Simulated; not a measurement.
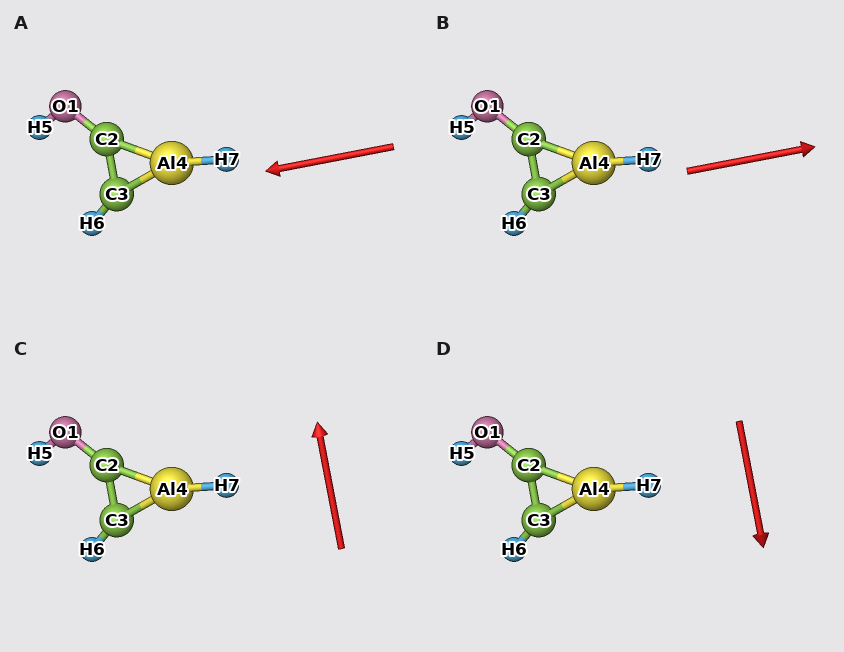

The same molecule four times, each with an arrow. The geometry was computed by an optimisation with PBE0-D4/def2-TZVP. No frequency run is at hand to confirm it as a minimum. Level of theory: RKS PBE0-D4/def2-TZVP.

Question: Which arrow points along the dipole moment, from the negative to the positive end?

Answer: D. The dipole moment is 0.88 D; it points from the side of O1 to the side of H6 (the outermost atoms at the two ends).

The PBE0-D4/def2-TZVP run behind this (7 atoms in its input) took 14 s of wall time on 2 threads of Intel Xeon 6975P-C. The host was shared with other jobs. The program was a development build.
